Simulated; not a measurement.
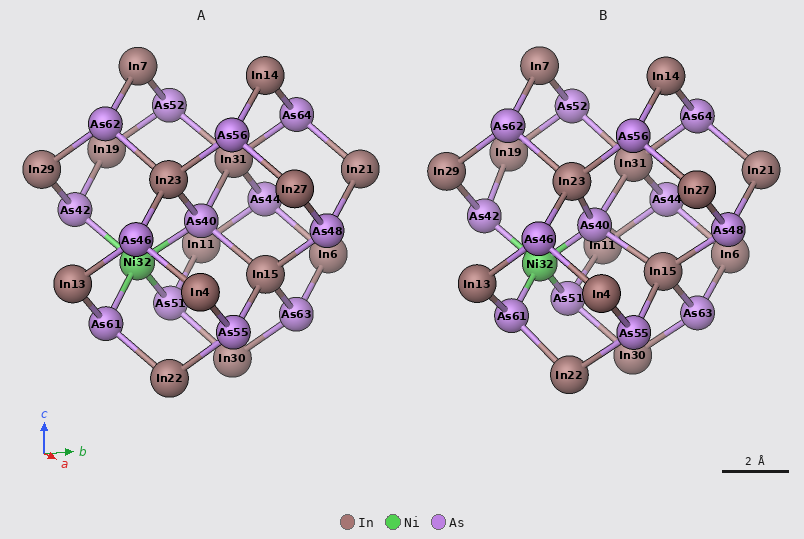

Two geometries of a defect cell of composition In31NiAs32 (cell charge −1), drawn at one scale. One is the start of a relaxation, the other its converged end. The picture is a ball-and-stick view of the atoms within 5.8 Å of the atom that moves most (axes of the cell of the calculation (origin shifted)), seen slightly off an axis.

Computed with DFT, PBEsol, PAW, plane waves. Settings: plane-wave cutoff 420 eV; k-point mesh 1 × 1 × 1; mesh shifted by (0.25, 0.25, 0.25); no spin polarisation; atoms relaxed in a fixed cell; force threshold 0.03 eV/Å; at most 80 steps.

> Which of the two is the end point?

Structure B is the relaxed one. The atoms of the start lie slightly off their symmetric places, so part of the fall in energy undoes that. The largest move is that of As40, 0.35 Å along [−3 −2 −2]. Largest moves by element: As 0.35 Å, In 0.16 Å, Ni 0.04 Å. The lattice vectors keep their values. Among the contacts that change: Ni32–As61 2.679 → 2.312 Å, Ni32–As40 2.643 → 2.293 Å, Ni32–As51 2.653 → 2.312 Å, Ni32–As42 2.582 → 2.312 Å. Among the angles between lasting bonds that change: As40–In23–As56 108.5° → 118.5°, As40–In31–As64 109.3° → 118.6°, In15–As40–In23 111.1° → 101.8°. After 6 geometry steps the energy has fallen by 1.715 eV per cell of the calculation. Largest force component: 1.1 eV/Å at the start, 0.0046 eV/Å at the end.

Limits of the set-up: an element that often carries a moment was run without spin polarisation; the cell is charged, on a uniform background, and energies carry no finite-size correction.

The PBEsol relaxation behind this (64 atoms in its input) took 10 s of wall time on one NVIDIA GB200 GPU, with 8 threads of Arm Neoverse V2. Command: `dft run in.yaml --threads 8 --pin off --max-ram 118750MiB --runs-dir r --events-out ev --progress --plain --backend cuda --devices 0, --max-vram 170GiB`. The host was shared, and the program was a development build.
